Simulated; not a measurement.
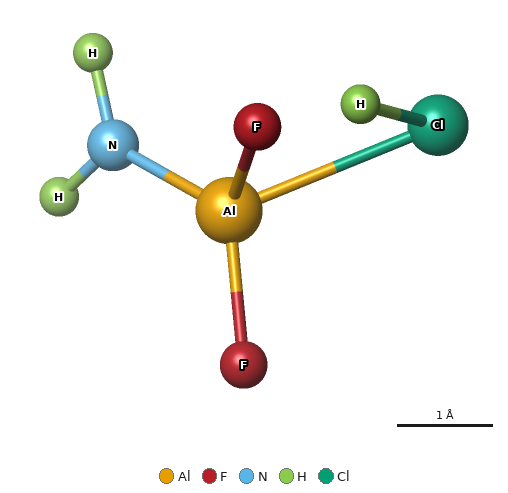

*The structure as given in the input (ball-and-stick view, seen at a tilt). Sticks mark near contacts.*

Bond lengths as drawn: Al–Cl 2.38 Å, Al–F 1.65 to 1.79 Å, Al–N 1.75 Å, Cl–H 1.51 Å and H–N 1.00 Å.

# Molecular dynamics of AlNH3ClF2 (part 1 of 3)

- system: AlNH3ClF2
- method: RHF/def2-SVP

It belongs to a series of runs on one base structure; here: dynamics from the highest image of the converged band.

Input
```yaml
crystal:
  periodic: [false, false, false]
  atoms:
    - { symbol: Al, position_ang: [-0.140681, 0.37524, -0.073649] }
    - { symbol: F, position_ang: [-0.062991, -0.115223, 1.64753] }
    - { symbol: F, position_ang: [1.341912, 0.278944, -0.781358] }
    - { symbol: "N", position_ang: [-1.607259, -0.059575, -0.923536] }
    - { symbol: H, position_ang: [-2.525802, -0.116713, -0.529226] }
    - { symbol: H, position_ang: [-1.64414, -0.250708, -1.906266] }
    - { symbol: Cl, position_ang: [-0.189948, 2.396935, 1.186582] }
    - { symbol: H, position_ang: [-0.088689, 1.063901, 1.885125] }
basis:
  gaussian: { orbitals: def2-SVP }
hamiltonian:
  xc: hf
md:
  timestep: 0.5
  n_steps: 200
  ensemble: nve
  temperature: 300.0
  initial_velocities: maxwell_boltzmann
  seed: 4731
```

Launched with:
```bash
dft run input.yaml --threads 1 --pin off --max-ram 2048MiB --backend cpu --events-out ev --progress --plain --runs-dir out
```

What the program printed
```
Engine: dft, aarch64-unknown-linux-gnu
Functional definition: HF
  exchange = exact_x
  correlation = 0
937 factors; integrals over basis functions are off by at most 5.0e-4 eV
mean field evaluation 1: about -26017.1367 eV, gradient 4.4e1 eV
mean field evaluation 2: about -26017.1827 eV, gradient 4.4e1 eV
mean field evaluation 4: about -26020.8746 eV, gradient 2.2e0 eV
mean field evaluation 8: about -26020.9017 eV, gradient 2.0e-1 eV
mean field -26020.90181538 eV, -956.2505041146 hartree, gradient 3.6e-5 eV, S^2 0.000000; 0 other end points of the search recorded, 0 dependent functions left out
the calculation of the forces begins
reference -26020.90181538 eV, -956.2505041146 hartree; 29, 29 occupied and 64, 64 virtual orbitals, 937 factors
md step     0: t =     0.00 fs  T =   300.0 K  F+E_penalty+E_count = -26020.90181538 eV  E_kin = 0.232668 eV  conserved = -26020.66914738 eV  (36 SCF iters)
these checks for a lower state are left out or cut short: starts, cluster_reference, orbital_swaps, neighbouring_geometries, increment
937 factors; integrals over basis functions are off by at most 5.1e-4 eV
mean field evaluation 16: about -26020.8946 eV, gradient 3.7e-4 eV
mean field -26020.89459089 eV, -956.2502386193 hartree, gradient 5.2e-5 eV, S^2 0.000000; 0 other end points of the search recorded, 0 dependent functions left out
the calculation of the forces begins
reference -26020.89459089 eV, -956.2502386193 hartree; 29, 29 occupied and 64, 64 virtual orbitals, 937 factors
md step     1: t =     0.50 fs  T =   290.9 K  F+E_penalty+E_count = -26020.89459089 eV  E_kin = 0.225582 eV  conserved = -26020.66900842 eV  (34 SCF iters)
[... from here on the SCF iterations and repeated set-up lines of each step are left out, up to the last step ...]
md step     2: t =     1.00 fs  T =   267.3 K  F+E_penalty+E_count = -26020.87578853 eV  E_kin = 0.207338 eV  conserved = -26020.66845023 eV  (34 SCF iters)
md step     3: t =     1.50 fs  T =   240.4 K  F+E_penalty+E_count = -26020.85424045 eV  E_kin = 0.186474 eV  conserved = -26020.66776682 eV  (27 SCF iters)
md step     4: t =     2.00 fs  T =   223.1 K  F+E_penalty+E_count = -26020.84042082 eV  E_kin = 0.172996 eV  conserved = -26020.66742449 eV  (26 SCF iters)
md step     5: t =     2.50 fs  T =   221.6 K  F+E_penalty+E_count = -26020.83952363 eV  E_kin = 0.171852 eV  conserved = -26020.66767211 eV  (26 SCF iters)
md step     6: t =     3.00 fs  T =   231.5 K  F+E_penalty+E_count = -26020.84783994 eV  E_kin = 0.179541 eV  conserved = -26020.66829850 eV  (27 SCF iters)
md step     7: t =     3.50 fs  T =   241.1 K  F+E_penalty+E_count = -26020.85582165 eV  E_kin = 0.186979 eV  conserved = -26020.66884288 eV  (34 SCF iters)
md step     8: t =     4.00 fs  T =   239.7 K  F+E_penalty+E_count = -26020.85491193 eV  E_kin = 0.185924 eV  conserved = -26020.66898829 eV  (34 SCF iters)
md step     9: t =     4.50 fs  T =   224.0 K  F+E_penalty+E_count = -26020.84247436 eV  E_kin = 0.173749 eV  conserved = -26020.66872554 eV  (34 SCF iters)
md step    10: t =     5.00 fs  T =   198.5 K  F+E_penalty+E_count = -26020.82221134 eV  E_kin = 0.153966 eV  conserved = -26020.66824545 eV  (34 SCF iters)
md step    11: t =     5.50 fs  T =   172.3 K  F+E_penalty+E_count = -26020.80140430 eV  E_kin = 0.133632 eV  conserved = -26020.66777188 eV  (34 SCF iters)
md step    12: t =     6.00 fs  T =   154.7 K  F+E_penalty+E_count = -26020.78743372 eV  E_kin = 0.119965 eV  conserved = -26020.66746848 eV  (27 SCF iters)
md step    13: t =     6.50 fs  T =   151.8 K  F+E_penalty+E_count = -26020.78511502 eV  E_kin = 0.117697 eV  conserved = -26020.66741804 eV  (27 SCF iters)
md step    14: t =     7.00 fs  T =   164.6 K  F+E_penalty+E_count = -26020.79530148 eV  E_kin = 0.127672 eV  conserved = -26020.66762985 eV  (34 SCF iters)
md step    15: t =     7.50 fs  T =   189.1 K  F+E_penalty+E_count = -26020.81471809 eV  E_kin = 0.146673 eV  conserved = -26020.66804463 eV  (34 SCF iters)
md step    16: t =     8.00 fs  T =   217.2 K  F+E_penalty+E_count = -26020.83696488 eV  E_kin = 0.168434 eV  conserved = -26020.66853039 eV  (34 SCF iters)
md step    17: t =     8.50 fs  T =   239.6 K  F+E_penalty+E_count = -26020.85470081 eV  E_kin = 0.185813 eV  conserved = -26020.66888781 eV  (33 SCF iters)
md step    18: t =     9.00 fs  T =   250.0 K  F+E_penalty+E_count = -26020.86280372 eV  E_kin = 0.193896 eV  conserved = -26020.66890803 eV  (34 SCF iters)
md step    19: t =     9.50 fs  T =   248.8 K  F+E_penalty+E_count = -26020.86149850 eV  E_kin = 0.192990 eV  conserved = -26020.66850818 eV  (34 SCF iters)
md step    20: t =    10.00 fs  T =   244.3 K  F+E_penalty+E_count = -26020.85736845 eV  E_kin = 0.189491 eV  conserved = -26020.66787712 eV  (34 SCF iters)
md step    21: t =    10.50 fs  T =   248.6 K  F+E_penalty+E_count = -26020.86026946 eV  E_kin = 0.192835 eV  conserved = -26020.66743484 eV  (34 SCF iters)
md step    22: t =    11.00 fs  T =   270.1 K  F+E_penalty+E_count = -26020.87700787 eV  E_kin = 0.209493 eV  conserved = -26020.66751442 eV  (36 SCF iters)
md step    23: t =    11.50 fs  T =   307.4 K  F+E_penalty+E_count = -26020.90645372 eV  E_kin = 0.238403 eV  conserved = -26020.66805088 eV  (34 SCF iters)
md step    24: t =    12.00 fs  T =   350.5 K  F+E_penalty+E_count = -26020.94046718 eV  E_kin = 0.271813 eV  conserved = -26020.66865401 eV  (33 SCF iters)
md step    25: t =    12.50 fs  T =   387.7 K  F+E_penalty+E_count = -26020.96962846 eV  E_kin = 0.300658 eV  conserved = -26020.66897015 eV  (34 SCF iters)
md step    26: t =    13.00 fs  T =   412.3 K  F+E_penalty+E_count = -26020.98865560 eV  E_kin = 0.319744 eV  conserved = -26020.66891137 eV  (34 SCF iters)
md step    27: t =    13.50 fs  T =   424.7 K  F+E_penalty+E_count = -26020.99801969 eV  E_kin = 0.329415 eV  conserved = -26020.66860508 eV  (34 SCF iters)
md step    28: t =    14.00 fs  T =   430.6 K  F+E_penalty+E_count = -26021.00222393 eV  E_kin = 0.333988 eV  conserved = -26020.66823574 eV  (34 SCF iters)
md step    29: t =    14.50 fs  T =   437.2 K  F+E_penalty+E_count = -26021.00698476 eV  E_kin = 0.339038 eV  conserved = -26020.66794648 eV  (34 SCF iters)
md step    30: t =    15.00 fs  T =   450.1 K  F+E_penalty+E_count = -26021.01689603 eV  E_kin = 0.349077 eV  conserved = -26020.66781930 eV  (34 SCF iters)
md step    31: t =    15.50 fs  T =   472.1 K  F+E_penalty+E_count = -26021.03402304 eV  E_kin = 0.366136 eV  conserved = -26020.66788671 eV  (26 SCF iters)
md step    32: t =    16.00 fs  T =   501.8 K  F+E_penalty+E_count = -26021.05734005 eV  E_kin = 0.389203 eV  conserved = -26020.66813712 eV  (34 SCF iters)
md step    33: t =    16.50 fs  T =   534.4 K  F+E_penalty+E_count = -26021.08295643 eV  E_kin = 0.414453 eV  conserved = -26020.66850339 eV  (34 SCF iters)
md step    34: t =    17.00 fs  T =   562.7 K  F+E_penalty+E_count = -26021.10527806 eV  E_kin = 0.436429 eV  conserved = -26020.66884887 eV  (34 SCF iters)
md step    35: t =    17.50 fs  T =   580.5 K  F+E_penalty+E_count = -26021.11923150 eV  E_kin = 0.450243 eV  conserved = -26020.66898800 eV  (34 SCF iters)
md step    36: t =    18.00 fs  T =   585.8 K  F+E_penalty+E_count = -26021.12310466 eV  E_kin = 0.454320 eV  conserved = -26020.66878486 eV  (34 SCF iters)
md step    37: t =    18.50 fs  T =   583.0 K  F+E_penalty+E_count = -26021.12043843 eV  E_kin = 0.452133 eV  conserved = -26020.66830546 eV  (34 SCF iters)
md step    38: t =    19.00 fs  T =   581.4 K  F+E_penalty+E_count = -26021.11879381 eV  E_kin = 0.450927 eV  conserved = -26020.66786658 eV  (34 SCF iters)
md step    39: t =    19.50 fs  T =   589.4 K  F+E_penalty+E_count = -26021.12493468 eV  E_kin = 0.457121 eV  conserved = -26020.66781374 eV  (34 SCF iters)
md step    40: t =    20.00 fs  T =   608.1 K  F+E_penalty+E_count = -26021.13978472 eV  E_kin = 0.471606 eV  conserved = -26020.66817921 eV  (34 SCF iters)
md step    41: t =    20.50 fs  T =   630.9 K  F+E_penalty+E_count = -26021.15795575 eV  E_kin = 0.489314 eV  conserved = -26020.66864148 eV  (34 SCF iters)
md step    42: t =    21.00 fs  T =   649.2 K  F+E_penalty+E_count = -26021.17236467 eV  E_kin = 0.503500 eV  conserved = -26020.66886444 eV  (34 SCF iters)
md step    43: t =    21.50 fs  T =   658.2 K  F+E_penalty+E_count = -26021.17923421 eV  E_kin = 0.510454 eV  conserved = -26020.66877994 eV  (34 SCF iters)
md step    44: t =    22.00 fs  T =   658.7 K  F+E_penalty+E_count = -26021.17938173 eV  E_kin = 0.510852 eV  conserved = -26020.66853017 eV  (35 SCF iters)
md step    45: t =    22.50 fs  T =   655.1 K  F+E_penalty+E_count = -26021.17634729 eV  E_kin = 0.508085 eV  conserved = -26020.66826179 eV  (34 SCF iters)
md step    46: t =    23.00 fs  T =   652.6 K  F+E_penalty+E_count = -26021.17420110 eV  E_kin = 0.506163 eV  conserved = -26020.66803830 eV  (34 SCF iters)
md step    47: t =    23.50 fs  T =   655.7 K  F+E_penalty+E_count = -26021.17642210 eV  E_kin = 0.508536 eV  conserved = -26020.66788594 eV  (26 SCF iters)
md step    48: t =    24.00 fs  T =   667.3 K  F+E_penalty+E_count = -26021.18535649 eV  E_kin = 0.517512 eV  conserved = -26020.66784417 eV  (26 SCF iters)
md step    49: t =    24.50 fs  T =   688.0 K  F+E_penalty+E_count = -26021.20157908 eV  E_kin = 0.533623 eV  conserved = -26020.66795629 eV  (26 SCF iters)
md step    50: t =    25.00 fs  T =   715.7 K  F+E_penalty+E_count = -26021.22328009 eV  E_kin = 0.555057 eV  conserved = -26020.66822333 eV  (26 SCF iters)
md step    51: t =    25.50 fs  T =   745.0 K  F+E_penalty+E_count = -26021.24635060 eV  E_kin = 0.577789 eV  conserved = -26020.66856181 eV  (27 SCF iters)
md step    52: t =    26.00 fs  T =   769.7 K  F+E_penalty+E_count = -26021.26576501 eV  E_kin = 0.596962 eV  conserved = -26020.66880319 eV  (34 SCF iters)
md step    53: t =    26.50 fs  T =   785.8 K  F+E_penalty+E_count = -26021.27818180 eV  E_kin = 0.609411 eV  conserved = -26020.66877072 eV  (34 SCF iters)
md step    54: t =    27.00 fs  T =   794.4 K  F+E_penalty+E_count = -26021.28450262 eV  E_kin = 0.616071 eV  conserved = -26020.66843159 eV  (34 SCF iters)
md step    55: t =    27.50 fs  T =   802.2 K  F+E_penalty+E_count = -26021.29016573 eV  E_kin = 0.622168 eV  conserved = -26020.66799769 eV  (33 SCF iters)
md step    56: t =    28.00 fs  T =   817.6 K  F+E_penalty+E_count = -26021.30187331 eV  E_kin = 0.634075 eV  conserved = -26020.66779869 eV  (34 SCF iters)
md step    57: t =    28.50 fs  T =   844.2 K  F+E_penalty+E_count = -26021.32273051 eV  E_kin = 0.654749 eV  conserved = -26020.66798170 eV  (34 SCF iters)
md step    58: t =    29.00 fs  T =   878.9 K  F+E_penalty+E_count = -26021.35004852 eV  E_kin = 0.681660 eV  conserved = -26020.66838827 eV  (34 SCF iters)
md step    59: t =    29.50 fs  T =   913.9 K  F+E_penalty+E_count = -26021.37754942 eV  E_kin = 0.708794 eV  conserved = -26020.66875521 eV  (34 SCF iters)
md step    60: t =    30.00 fs  T =   941.7 K  F+E_penalty+E_count = -26021.39926980 eV  E_kin = 0.730335 eV  conserved = -26020.66893521 eV  (34 SCF iters)
md step    61: t =    30.50 fs  T =   958.1 K  F+E_penalty+E_count = -26021.41200421 eV  E_kin = 0.743099 eV  conserved = -26020.66890539 eV  (34 SCF iters)
md step    62: t =    31.00 fs  T =   963.4 K  F+E_penalty+E_count = -26021.41588850 eV  E_kin = 0.747192 eV  conserved = -26020.66869605 eV  (34 SCF iters)
md step    63: t =    31.50 fs  T =   961.4 K  F+E_penalty+E_count = -26021.41399450 eV  E_kin = 0.745617 eV  conserved = -26020.66837743 eV  (33 SCF iters)
md step    64: t =    32.00 fs  T =   958.2 K  F+E_penalty+E_count = -26021.41119664 eV  E_kin = 0.743132 eV  conserved = -26020.66806452 eV  (34 SCF iters)
md step    65: t =    32.50 fs  T =   959.9 K  F+E_penalty+E_count = -26021.41233706 eV  E_kin = 0.744451 eV  conserved = -26020.66788561 eV  (34 SCF iters)
md step    66: t =    33.00 fs  T =   970.0 K  F+E_penalty+E_count = -26021.42019306 eV  E_kin = 0.752255 eV  conserved = -26020.66793839 eV  (36 SCF iters)
md step    67: t =    33.50 fs  T =   987.4 K  F+E_penalty+E_count = -26021.43398851 eV  E_kin = 0.765756 eV  conserved = -26020.66823271 eV  (34 SCF iters)
md step    68: t =    34.00 fs  T =  1006.3 K  F+E_penalty+E_count = -26021.44917285 eV  E_kin = 0.780484 eV  conserved = -26020.66868893 eV  (34 SCF iters)
md step    69: t =    34.50 fs  T =  1018.2 K  F+E_penalty+E_count = -26021.45881411 eV  E_kin = 0.789701 eV  conserved = -26020.66911303 eV  (34 SCF iters)
md step    70: t =    35.00 fs  T =  1015.3 K  F+E_penalty+E_count = -26021.45669334 eV  E_kin = 0.787440 eV  conserved = -26020.66925291 eV  (34 SCF iters)
md step    71: t =    35.50 fs  T =   995.7 K  F+E_penalty+E_count = -26021.44113508 eV  E_kin = 0.772190 eV  conserved = -26020.66894498 eV  (34 SCF iters)
md step    72: t =    36.00 fs  T =   965.8 K  F+E_penalty+E_count = -26021.41729509 eV  E_kin = 0.749001 eV  conserved = -26020.66829437 eV  (33 SCF iters)
md step    73: t =    36.50 fs  T =   938.2 K  F+E_penalty+E_count = -26021.39533123 eV  E_kin = 0.727633 eV  conserved = -26020.66769829 eV  (33 SCF iters)
md step    74: t =    37.00 fs  T =   924.2 K  F+E_penalty+E_count = -26021.38434981 eV  E_kin = 0.716771 eV  conserved = -26020.66757888 eV  (33 SCF iters)
md step    75: t =    37.50 fs  T =   925.9 K  F+E_penalty+E_count = -26021.38612518 eV  E_kin = 0.718098 eV  conserved = -26020.66802681 eV  (34 SCF iters)
md step    76: t =    38.00 fs  T =   934.8 K  F+E_penalty+E_count = -26021.39373997 eV  E_kin = 0.725016 eV  conserved = -26020.66872378 eV  (33 SCF iters)
md step    77: t =    38.50 fs  T =   937.5 K  F+E_penalty+E_count = -26021.39630558 eV  E_kin = 0.727093 eV  conserved = -26020.66921226 eV  (33 SCF iters)
md step    78: t =    39.00 fs  T =   924.1 K  F+E_penalty+E_count = -26021.38590164 eV  E_kin = 0.716676 eV  conserved = -26020.66922551 eV  (34 SCF iters)
md step    79: t =    39.50 fs  T =   893.6 K  F+E_penalty+E_count = -26021.36182517 eV  E_kin = 0.693018 eV  conserved = -26020.66880672 eV  (34 SCF iters)
md step    80: t =    40.00 fs  T =   853.5 K  F+E_penalty+E_count = -26021.33017269 eV  E_kin = 0.661969 eV  conserved = -26020.66820378 eV  (34 SCF iters)
md step    81: t =    40.50 fs  T =   815.5 K  F+E_penalty+E_count = -26021.30015038 eV  E_kin = 0.632457 eV  conserved = -26020.66769304 eV  (34 SCF iters)
md step    82: t =    41.00 fs  T =   789.5 K  F+E_penalty+E_count = -26021.27973825 eV  E_kin = 0.612272 eV  conserved = -26020.66746586 eV  (27 SCF iters)
md step    83: t =    41.50 fs  T =   780.0 K  F+E_penalty+E_count = -26021.27256539 eV  E_kin = 0.604969 eV  conserved = -26020.66759650 eV  (27 SCF iters)
md step    84: t =    42.00 fs  T =   784.7 K  F+E_penalty+E_count = -26021.27665547 eV  E_kin = 0.608611 eV  conserved = -26020.66804400 eV  (34 SCF iters)
md step    85: t =    42.50 fs  T =   794.9 K  F+E_penalty+E_count = -26021.28511028 eV  E_kin = 0.616460 eV  conserved = -26020.66865003 eV  (34 SCF iters)
md step    86: t =    43.00 fs  T =   798.9 K  F+E_penalty+E_count = -26021.28874284 eV  E_kin = 0.619604 eV  conserved = -26020.66913928 eV  (34 SCF iters)
md step    87: t =    43.50 fs  T =   788.1 K  F+E_penalty+E_count = -26021.28044339 eV  E_kin = 0.611243 eV  conserved = -26020.66920013 eV  (34 SCF iters)
md step    88: t =    44.00 fs  T =   762.3 K  F+E_penalty+E_count = -26021.25989156 eV  E_kin = 0.591212 eV  conserved = -26020.66867950 eV  (36 SCF iters)
md step    89: t =    44.50 fs  T =   732.0 K  F+E_penalty+E_count = -26021.23555796 eV  E_kin = 0.567747 eV  conserved = -26020.66781122 eV  (34 SCF iters)
md step    90: t =    45.00 fs  T =   713.9 K  F+E_penalty+E_count = -26021.22083106 eV  E_kin = 0.553642 eV  conserved = -26020.66718874 eV  (27 SCF iters)
md step    91: t =    45.50 fs  T =   719.2 K  F+E_penalty+E_count = -26021.22507130 eV  E_kin = 0.557755 eV  conserved = -26020.66731671 eV  (26 SCF iters)
md step    92: t =    46.00 fs  T =   745.4 K  F+E_penalty+E_count = -26021.24624950 eV  E_kin = 0.578130 eV  conserved = -26020.66811935 eV  (34 SCF iters)
md step    93: t =    46.50 fs  T =   777.6 K  F+E_penalty+E_count = -26021.27210371 eV  E_kin = 0.603106 eV  conserved = -26020.66899813 eV  (34 SCF iters)
md step    94: t =    47.00 fs  T =   798.9 K  F+E_penalty+E_count = -26021.28896802 eV  E_kin = 0.619587 eV  conserved = -26020.66938100 eV  (34 SCF iters)
md step    95: t =    47.50 fs  T =   801.1 K  F+E_penalty+E_count = -26021.29045239 eV  E_kin = 0.621319 eV  conserved = -26020.66913354 eV  (34 SCF iters)
md step    96: t =    48.00 fs  T =   788.2 K  F+E_penalty+E_count = -26021.27980782 eV  E_kin = 0.611290 eV  conserved = -26020.66851742 eV  (34 SCF iters)
md step    97: t =    48.50 fs  T =   771.5 K  F+E_penalty+E_count = -26021.26621972 eV  E_kin = 0.598307 eV  conserved = -26020.66791264 eV  (34 SCF iters)
md step    98: t =    49.00 fs  T =   762.6 K  F+E_penalty+E_count = -26021.25900867 eV  E_kin = 0.591413 eV  conserved = -26020.66759521 eV  (26 SCF iters)
md step    99: t =    49.50 fs  T =   767.9 K  F+E_penalty+E_count = -26021.26320702 eV  E_kin = 0.595543 eV  conserved = -26020.66766365 eV  (27 SCF iters)
md step   100: t =    50.00 fs  T =   786.3 K  F+E_penalty+E_count = -26021.27785666 eV  E_kin = 0.609797 eV  conserved = -26020.66805986 eV  (34 SCF iters)
md step   101: t =    50.50 fs  T =   810.1 K  F+E_penalty+E_count = -26021.29686067 eV  E_kin = 0.628248 eV  conserved = -26020.66861261 eV  (33 SCF iters)
md step   102: t =    51.00 fs  T =   828.6 K  F+E_penalty+E_count = -26021.31172082 eV  E_kin = 0.642636 eV  conserved = -26020.66908465 eV  (34 SCF iters)
md step   103: t =    51.50 fs  T =   833.0 K  F+E_penalty+E_count = -26021.31532169 eV  E_kin = 0.646073 eV  conserved = -26020.66924868 eV  (34 SCF iters)
md step   104: t =    52.00 fs  T =   820.6 K  F+E_penalty+E_count = -26021.30544818 eV  E_kin = 0.636443 eV  conserved = -26020.66900541 eV  (34 SCF iters)
md step   105: t =    52.50 fs  T =   796.5 K  F+E_penalty+E_count = -26021.28620578 eV  E_kin = 0.617732 eV  conserved = -26020.66847422 eV  (34 SCF iters)
md step   106: t =    53.00 fs  T =   771.2 K  F+E_penalty+E_count = -26021.26604960 eV  E_kin = 0.598098 eV  conserved = -26020.66795171 eV  (33 SCF iters)
md step   107: t =    53.50 fs  T =   754.7 K  F+E_penalty+E_count = -26021.25310071 eV  E_kin = 0.585337 eV  conserved = -26020.66776345 eV  (34 SCF iters)
md step   108: t =    54.00 fs  T =   750.8 K  F+E_penalty+E_count = -26021.25028904 eV  E_kin = 0.582258 eV  conserved = -26020.66803133 eV  (34 SCF iters)
```

The run behind this (8 atoms in its input) took 4.5 min of wall time on one thread of Arm Neoverse V2, with a peak memory of 0.17 GiB. The host was shared with other jobs. The program was a development build.
